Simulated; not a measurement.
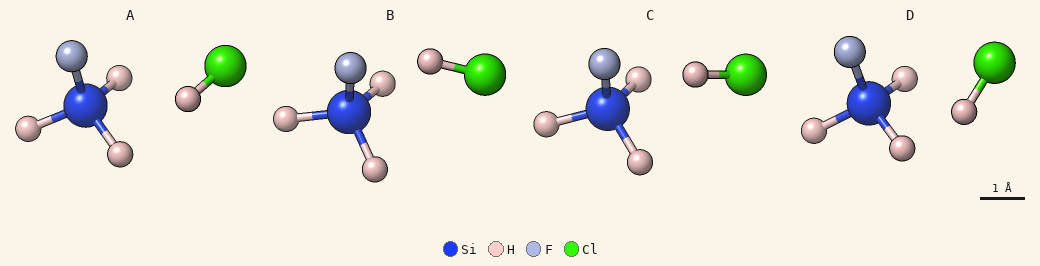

4 geometries from one relaxation of SiH$_{4}$ClF, in shuffled order. The picture is a ball-and-stick view, seen from a free direction.

The run prepares an end point of a later path (reaction) calculation, from a guessed geometry.

Method: RKS PBE-D4/def2-SVP. Set-up: no spin polarisation; force threshold 0.03 eV/Å; at most 50 steps.

Q: Order the frames from highest to lowest energy.

A: D, A, C, B. They are steps 0, 5, 11, 16, at +5.44 kcal/mol, +3.46 kcal/mol, +1.61 kcal/mol relative to the last. An H atom moves most after the best rigid fit: 1.21 Å. Largest moves by element: H 1.21 Å, F 0.63 Å, Cl 0.41 Å, Si 0.22 Å. Among the contacts that change: Cl–H 1.339 → 1.306 Å, F–Si 1.635 → 1.660 Å, H–Si 1.478 → 1.497 Å. Bond angles that change, for instance: H–Si–F 110.8° → 108.3°, H–Si–H 108.4° → 110.8°. Over 15 accepted moves (16 points after the start) the energy falls by 5.44 kcal/mol. The largest force component goes from 0.95 to 0.0093 eV/Å. The line search rejected the trial step at point 7 of the run. The run took 31 s on 1 thread of Arm Neoverse V1, with other jobs on the host, peak memory 0.13 GiB.
